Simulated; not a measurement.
# CH7NOSi: vertical spin-state energies from a Python script

Which spin state of CH7NOSi lies lowest at this geometry? Wanted for CH7NOSi: vertical spin-state energies. SMILES: C[SiH](N)O.

All numbers are computed with the Python package of the program. Level of theory: PBE+D4/pcseg-2.

## (1) Starting point

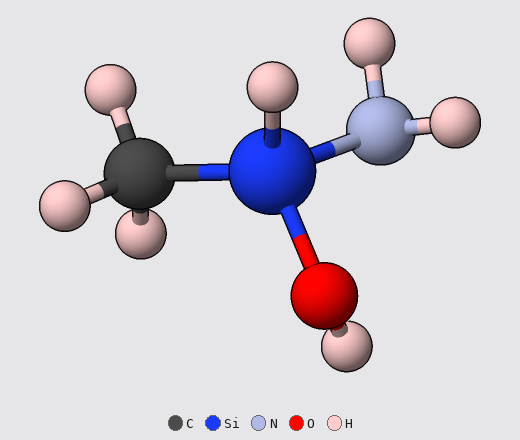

The structure that the script starts from, seen from a chosen angle (carbon dark grey, silicon blue, nitrogen light blue, oxygen red, hydrogen pink).

No structure file is read: the coordinates are typed or built in the script.

## (2) The code

ch7nosi.py reads:

```python
# -*- coding: utf-8 -*-
"""Vertical spin-state energies of CH7NOSi."""

from dataclasses import dataclass

import dft as az


@dataclass
class Settings:
    basis: str = "pcseg-2"
    functional: str = "pbe"
    dispersion: str = "d4"


settings = Settings()

system = (
    az.Crystal.molecule()
    .atom("C", [-1.1594, 0.8475, 0.2122])
    .atom("Si", [-0.0262, -0.5107, 0.1249])
    .atom("N", [1.5457, 0.0313, 0.0179])
    .atom("O", [-0.0646, -1.4206, -1.2382])
    .atom("H", [-2.2397, 0.5279, 0.2202])
    .atom("H", [-1.0426, 1.5264, 1.0871])
    .atom("H", [-1.0906, 1.5451, -0.6714])
    .atom("H", [-0.0549, -1.3461, 1.3158])
    .atom("H", [2.1867, -0.7722, 0.0538])
    .atom("H", [1.8206, 0.5198, 0.9145])
    .atom("H", [0.1903, -1.0054, -2.0161])
)

calculation = (
    system.calculation()
    .basis(gaussian=settings.basis)
    .functional(settings.functional, dispersion=settings.dispersion)
)
found = {}
for unpaired in [0, 2]:
    r = calculation.spin("collinear", total=unpaired).run(threads=1, backend="cpu").report
    s = unpaired / 2
    found[unpaired] = r["free_energy_ev"]
    print(f"2S+1 = {unpaired + 1}: E = {found[unpaired]:.5f} eV, <S^2> = {abs(r['mean_field']['state']['spin_squared']):.3f} (pure state {s * (s + 1):.2f})")
lowest = min(found, key=found.get)
for unpaired, e in found.items():
    print(f"multiplicity {unpaired + 1}: {(e - found[lowest]):.3f} eV above the lowest")
```

## (3) What the engine is handed

The engine receives this input (first run):

```yaml
crystal:
  periodic: [false, false, false]
  atoms:
    - { symbol: C, position_ang: [-1.1594, 0.8475, 0.2122] }
    - { symbol: Si, position_ang: [-0.0262, -0.5107, 0.1249] }
    - { symbol: "N", position_ang: [1.5457, 0.0313, 0.0179] }
    - { symbol: O, position_ang: [-0.0646, -1.4206, -1.2382] }
    - { symbol: H, position_ang: [-2.2397, 0.5279, 0.2202] }
    - { symbol: H, position_ang: [-1.0426, 1.5264, 1.0871] }
    - { symbol: H, position_ang: [-1.0906, 1.5451, -0.6714] }
    - { symbol: H, position_ang: [-0.0549, -1.3461, 1.3158] }
    - { symbol: H, position_ang: [2.1867, -0.7722, 0.0538] }
    - { symbol: H, position_ang: [1.8206, 0.5198, 0.9145] }
    - { symbol: H, position_ang: [0.1903, -1.0054, -2.0161] }
basis:
  gaussian:
    orbitals: pcseg-2
hamiltonian:
  xc: pbe
  dispersion: d4
magnetization:
  spin_polarized: true
  initial_magnetization: 0.0
```

## (4) Running it

Command:

```sh
$ python ch7nosi.py
```

Standard output:

```text
2S+1 = 1: E = -12560.64921 eV, <S^2> = 0.000 (pure state 0.00)
2S+1 = 3: E = -12554.58944 eV, <S^2> = 2.004 (pure state 2.00)
multiplicity 1: 0.000 eV above the lowest
multiplicity 3: 6.060 eV above the lowest
```

Run time: 46 s. Hardware: 1 thread of Arm Neoverse V1, shared host; peak memory 0.67 GiB.

## (5) What changed from run to run

The engine's inputs for the other runs:

Run 2, against run 1:

```diff
@@ -23 +23 @@
-  initial_magnetization: 0.0
+  initial_magnetization: 2.0
```

## (6) Run by run

From the records of these 2 runs:

| run | 2S+1 | energy from run 1 (eV) | <S²> | SCF cycles | CPU time (s) |
| --- | --- | --- | --- | --- | --- |
| 1 | 1 | 0.0000 | 0.00 | 18 | 8.7 |
| 2 | 3 | 6.0598 | 2.00 | 98 | 37 |

## (7) Outcome

```
        quantity             value
   runs compared                 2
          lowest  run 1 (2S+1 = 1)
next above it by          6.060 eV
```

In words: In order: multiplicity 1 (+0.00 eV) and multiplicity 3 (+6.06 eV), all at the one geometry. The geometry is a force-field or estimated start, not a minimum of this method, and the basis set is short of its limit. All parts are taken at fixed geometry, without zero-point energy.
